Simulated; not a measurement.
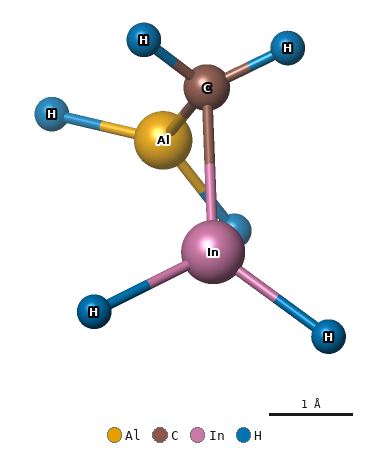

This is the input geometry for a relaxation of CH6AlIn. Style: ball-and-stick. Shown from a free direction.

The start comes from GFN2-xTB.

Level of theory: RKS PBE0-D4/def2-TZVP.

Input file:
```yaml
crystal:
  periodic: [false, false, false]
  atoms:
    - {symbol: Al, position_ang: [-0.696110, 0.816800, -1.245240]}
    - {symbol: C, position_ang: [0.976180, 0.268070, -0.371200]}
    - {symbol: In, position_ang: [0.084990, -0.937120, 1.303700]}
    - {symbol: H, position_ang: [-1.732860, -0.269360, -1.689030]}
    - {symbol: H, position_ang: [-1.212180, 2.272890, -1.345020]}
    - {symbol: H, position_ang: [1.543180, 1.068480, 0.130240]}
    - {symbol: H, position_ang: [1.684310, -0.388330, -0.895800]}
    - {symbol: H, position_ang: [-0.202860, -2.656200, 1.330950]}
    - {symbol: H, position_ang: [-0.444660, -0.175220, 2.781400]}
basis:
  gaussian: {orbitals: def2-TZVP}
hamiltonian: {xc: pbe0, dispersion: d4}
relax: {f_tol: 0.005, max_steps: 150}
```

Launched with:
```bash
dft run in.yaml --threads 2 --pin off --events-out ev --progress --plain --max-ram 22528MiB --backend cpu
```

Where does the relaxation end?

After 16 accepted moves (17 points after the start) the energy has fallen by 22.2 kJ/mol. The largest force component goes from 0.81 to 0.0019 eV/Å. The line search rejected the trial step at point 5 of the run, counted from 0. The forces were under the threshold at step 11 (counted from 0), but the run went on from there. The largest move after the best rigid fit is that of H4, 0.92 Å. Largest moves by element: H 0.92 Å, C 0.29 Å, In 0.22 Å, Al 0.11 Å. Near-neighbour distances that change, for instance: C2–In3 2.248 → 2.157 Å, Al1–H5 1.548 → 1.590 Å, Al1–C2 1.965 → 1.929 Å, Al1–H4 1.566 → 1.590 Å. Bond angles that change, for instance: Al1–C2–In3 98.3° → 115.9°, H8–In3–H9 111.5° → 121.7°, Al1–C2–H7 120.2° → 110.2°. Among other motions, torsion angles change about Al1–C2 by about 30°. The run took about 90 core-seconds on a shared host.

Step by step:

```tsv
step	E − E(0), kJ/mol	largest force component, eV/Å	note
0	0.00	0.8137	
1	-13.74	0.2970	
2	-17.40	0.1492	
3	-20.01	0.0880	
4	-21.32	0.0541	
5	-20.66	0.2011	rejected
6	-21.71	0.0172	
7	-21.93	0.0353	
8	-21.96	0.1013	
9	-22.03	0.0779	
10	-22.15	0.0261	
11	-22.18	0.0023	
12	-22.19	0.0106	
13	-22.20	0.0072	
14	-22.20	0.0057	
15	-22.20	0.0094	
16	-22.20	0.0007	
17	-22.20	0.0019
```

Final geometry:

```xyz
9

Al   -0.7163    0.8300   -1.3520
C     0.7266    0.1515   -0.2665
In    0.1424   -0.9201    1.5119
H    -1.3490   -0.0740   -2.4968
H    -1.3246    2.2703   -1.0622
H     1.3485    0.9777    0.0931
H     1.3306   -0.5585   -0.8406
H    -0.0846   -2.6294    1.4270
H    -0.0736   -0.0476    2.9860
```

The end point in the same view:

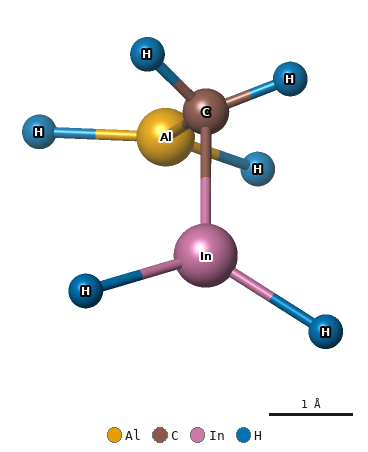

Hardware used: 2 threads of AMD EPYC 7R13. The machine was shared with other jobs. The program was a development build.
